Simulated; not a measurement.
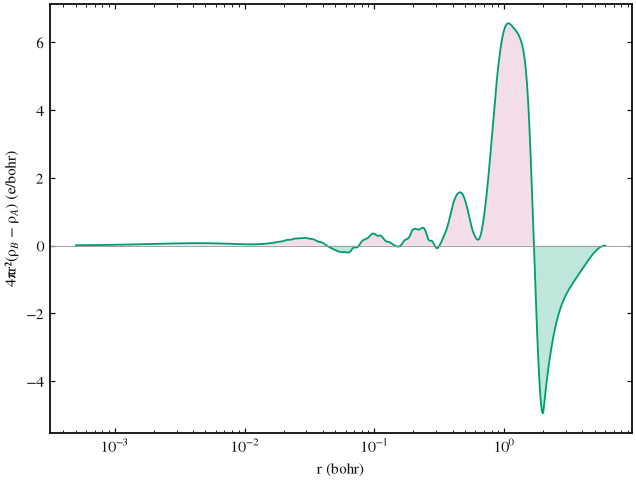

The neutral fermium atom in [Rn] 5f12 7s2 (high spin) was computed in two surroundings: the hard spherical wall at 2 bohr; the hard spherical wall at 6 bohr. Theory: scalar-relativistic Kohn-Sham, r2SCAN, spin-polarised, spherical densities, finite nucleus (computed with the in-house radial solver).

The plot shows the radial density of run B less that of run A; on the logarithmic r axis, areas aren't charges.

Which run is A and which is B? Where does the charge move?

Answer. A is the hard spherical wall at 6 bohr; B is the hard spherical wall at 2 bohr. B holds 5.1 electrons more than A where the difference is positive (most at r = 1.1 bohr) and 5.1 electrons fewer where it is negative (most at r = 2.0 bohr), with no net change. The tighter surroundings push the outer density inwards. The energy of B less that of A is 655.7 eV.

Of two timed runs behind this, the shorter needed 0.35 s of wall time and the longer 0.41 s, on one thread (processor not recorded).
